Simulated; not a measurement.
# Calculations on CH$_{8}$GeO

### Relaxation

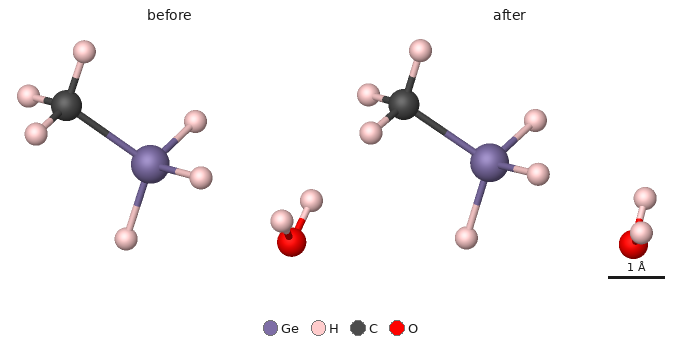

The structure of CH$_{8}$GeO before (left) and after (right) a relaxation, at one scale.

Style: ball-and-stick. Shown from a free direction.

The run was meant to prepare an end point of a later path (reaction) calculation, from a guessed geometry; whether the relaxed structure still is that end point isn't judged here.

These are results of RKS LDA/def2-mTZVP, not measurements. Set-up: no spin polarisation; force threshold 0.03 eV/Å; at most 50 steps.

> Summarise the run.

After 11 accepted moves (13 points after the start) the energy has fallen by 0.56 kcal/mol. Largest force component: 0.51 eV/Å at the start, 0.024 eV/Å at the end. The line search rejected the trial steps at points 2, 5 of the run, counted from 0. The forces were under the threshold at step 6 (counted from 0), but the run went on from there. An H atom moves most after the best rigid fit: 0.41 Å. By element the largest moves are H 0.41 Å, O 0.10 Å, Ge 0.07 Å, C 0.06 Å. Among the contacts that change: H–O 0.992 → 0.977 Å, Ge–H 1.551 → 1.547 Å. The run took 18 s on 2 threads of Arm Neoverse V1 (shared host), peak memory 0.13 GiB.

### Relaxation

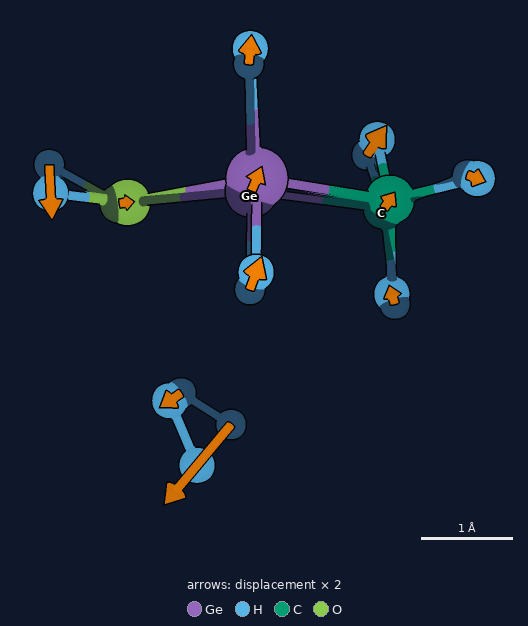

This is a relaxation of CH$_{8}$GeO. The starting structure is drawn faded, the final one solid; orange arrows show the displacements, magnified 2 times. The two geometries are superimposed by the best rigid fit.

A ball-and-stick model, seen at a tilt.

The run was meant to prepare an end point of a later path (reaction) calculation, from a guessed geometry; whether the relaxed structure still is that end point isn't judged here.

All numbers below come from RKS LDA/def2-mTZVP.

The input:
```yaml
crystal:
  periodic: [false, false, false]
  atoms:
    - { symbol: Ge, position_ang: [-0.402397, 0.063504, -0.631109] }
    - { symbol: H, position_ang: [0.177549, 1.100217, 1.856801] }
    - { symbol: C, position_ang: [1.47458, -0.300052, -0.370079] }
    - { symbol: H, position_ang: [1.641572, -1.375622, -0.200647] }
    - { symbol: H, position_ang: [2.028663, 0.000359, -1.270391] }
    - { symbol: H, position_ang: [1.849259, 0.251844, 0.502616] }
    - { symbol: H, position_ang: [-0.771501, 1.561277, -0.47588] }
    - { symbol: H, position_ang: [-0.916438, -0.44111, -2.008284] }
    - { symbol: O, position_ang: [-1.212283, -0.9028, 0.626525] }
    - { symbol: H, position_ang: [-2.138314, -1.102396, 0.390315] }
    - { symbol: H, position_ang: [-0.216991, 0.51508, 2.001933] }
basis:
  gaussian: { orbitals: def2-mTZVP }
hamiltonian:
  xc: lda
relax:
  f_tol: 0.03
  max_steps: 50
```

Command:
```bash
dft run input.yaml --threads 2 --pin off --max-ram 3072MiB --backend cpu --events-out ev --progress --plain --runs-dir out
```

Which element moves most?

Hydrogen: up to 0.63 Å, against 0.16 Å for germanium.

What did the optimiser do to the structure, and how much energy did it gain?

The atom that moves furthest after the best rigid fit is H2 (0.63 Å). By element the largest moves are H 0.63 Å, Ge 0.16 Å, C 0.12 Å, O 0.09 Å. Among the contacts that change: H2–H11 0.720 → 0.774 Å, Ge1–O9 1.781 → 1.793 Å, Ge1–C3 1.930 → 1.923 Å. Bond angles that change, for instance: Ge1–C3–H5 109.2° → 111.6°. Among other motions, groups turn about Ge1–O9 by about 20°. Over 6 accepted moves (8 points after the start) the energy falls by 11.8 kJ/mol. The largest force component goes from 1.5 to 0.013 eV/Å. The line search rejected the trial steps at points 4, 6 of the run, counted from 0. Cost: 12 s on 2 threads of Arm Neoverse V1, with other jobs on the host, peak memory 0.13 GiB.

Limits of the set-up: the start holds two separate molecules, 2.2 Å apart at their closest, whose relative position is a soft coordinate and is computed without a dispersion correction.

### Path

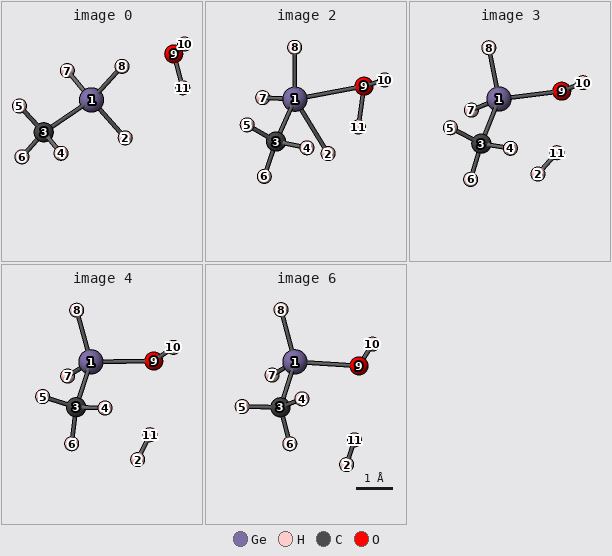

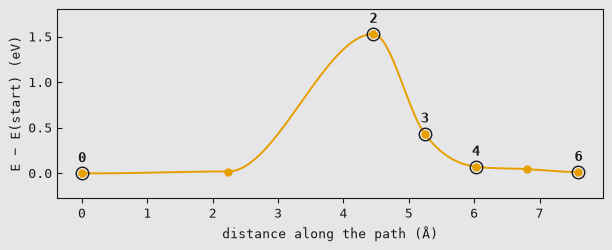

A search for the minimum-energy path of CH8GeO, made up at the start of CH6Ge and H2O by the nudged elastic band. Images are numbered from 0 (start) to 6 (end). Style: ball-and-stick. Shown from a free direction.

These are results of RKS LDA/def2-mTZVP, not measurements. Settings: 5 movable images; climbing image; force threshold 0.05 eV/Å; iteration limit 60; starting path through a guess of the saddle point.

Describe the mechanism and the energy profile.

Breaking: Ge1–H2 (1.55 → 1.93 at the top → 3.45 Å), O9–H11 (0.98 → 1.16 at the top → 2.24 Å). Forming: Ge1–O9 (3.07 → 2.02 at the top → 1.79 Å), H2–H11 (2.36 → 1.12 at the top → 0.77 Å). Forward barrier 1.53 eV, backward barrier 1.52 eV, with image 2 at the top; the reaction energy is +0.01 eV. The band converged in 28 iterations, with a climbing image at the top.

Limits of the set-up: the start holds two separate molecules, 2.4 Å apart at their closest, whose relative position is a soft coordinate and is computed without a dispersion correction.
